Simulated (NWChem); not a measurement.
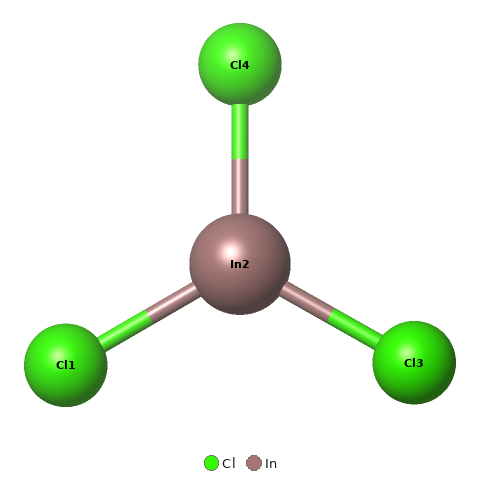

The molecule: InCl₃, SMILES [Cl][In]([Cl])[Cl], singlet.

Unscaled harmonic wavenumbers and double-harmonic intensities, BP86/def2-SVP (dispersion D3(BJ)), NWChem 7.3.0, at a geometry relaxed at this level, isolated molecule. Modes within 2 cm⁻¹ of each other count as one line, with their intensities summed.

Which lines are the most intense, and is the structure a minimum?

The most intense lines lie at 385.6 cm⁻¹ (103.5 km/mol) and 86.4 cm⁻¹ (25.6 km/mol). It has no imaginary mode, so it is a minimum.

| cm⁻¹ | km/mol |
| --- | --- |
| 86.4 (×3) | 25.6 |
| 327.9 | 0.0 |
| 385.6 (×2) | 103.5 |

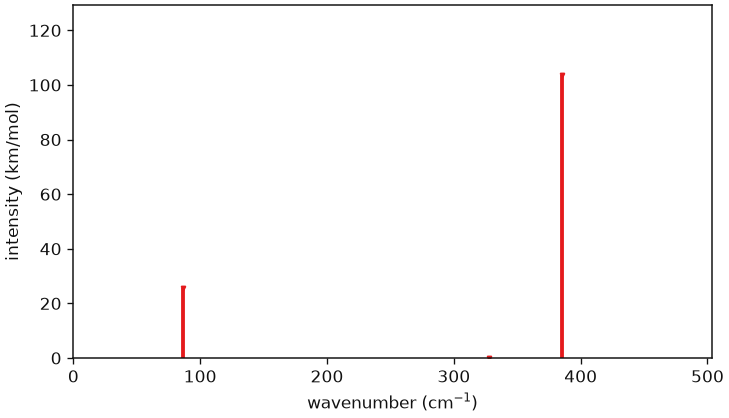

Note: core potentials past krypton; double-zeta basis.

The NWChem run behind this (4 atoms in its input) took 3.8 min (wall time) on one thread of Intel Xeon Platinum 8259CL (Skylake/Cascade Lake). Launch command: `nwchem test.nw > test.out`. The host was shared with other jobs, which can slow a run.
